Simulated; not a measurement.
This input was run:

```
crystal:
  lattice:
    - [4.1023450039, 0.0, 0.0]
    - [0.0, 4.1023450039, 0.0]
    - [0.0, 0.0, 4.2605972627]
  atoms:
    - { symbol: Ti, position: [0.5, 0.0, 0.9622260088] }
    - { symbol: Ti, position: [0.0, 0.5, 0.9622260088] }
    - { symbol: Ti, position: [0.5, 0.5, 0.3978856407] }
    - { symbol: C, position: [0.5, 0.5, 0.8790859275] }
    - { symbol: C, position: [0.0, 0.0, 0.1077534742] }
basis:
  ecutwfc: 420
kpoints:
  mp_grid: { grid: [10, 10, 10] }
  band_path:
    path:
      - [[0.0, 0.0, 0.0], [0.0, 0.5, 0.0], [0.5, 0.5, 0.0], [0.0, 0.0, 0.0], [0.0, 0.0, 0.5], [0.0, 0.5, 0.5], [0.5, 0.5, 0.5], [0.0, 0.0, 0.5]]
      - [[0.0, 0.5, 0.0], [0.0, 0.5, 0.5]]
      - [[0.5, 0.5, 0.0], [0.5, 0.5, 0.5]]
    npoints: 14
hamiltonian:
  xc: pbe
scf:
  occupations: { method: gaussian, width: 0.1 }
  n_extra_bands: 12
output:
  forces: true
  stress: true
  eigenvalues: true
  populations: true
  dos: { projected: true, de: 0.02, nscf_kmesh: { grid: [12, 12, 12] } }
  bader: true
  write_density: true
  write_potential: true
  elf: true
  volumetric_format: npy
```

Command:
```bash
dft run input.yaml --threads 1 --pin off --max-ram 2560MiB --backend cpu --events-out ev --progress --plain --runs-dir out
```

Predict the main features of the band structure. The path is Γ–X–M–Γ–Z–R–A–Z|X–R|M–A.

A metal: 3 bands cross the Fermi level along this path. Bands cross the Fermi level on Γ–X, X–M, M–Γ, Z–R, R–A, A–Z, X–R and M–A, and not on Γ–Z. At R the nearest levels lie 0.45 eV below and 0.13 eV above the Fermi level.

The structure is an invented one, so it need not be a known or stable phase.

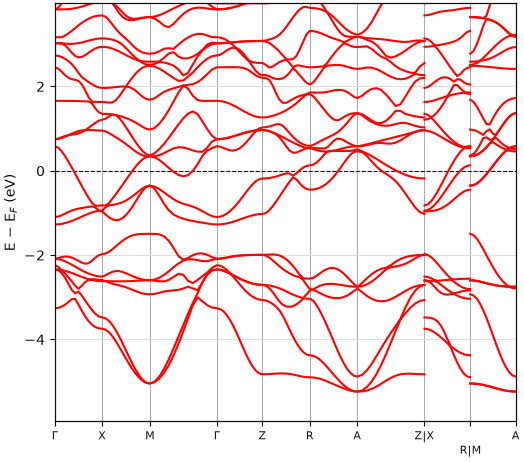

Band structure. Energies are counted from the Fermi level.

Cost: the PBE single point behind this (5 atoms in its input) needed 69 s of wall time on one thread of AMD EPYC 9R45 (Zen 5), with a peak memory of 0.61 GiB. The host was shared with other jobs. The program was a development build.
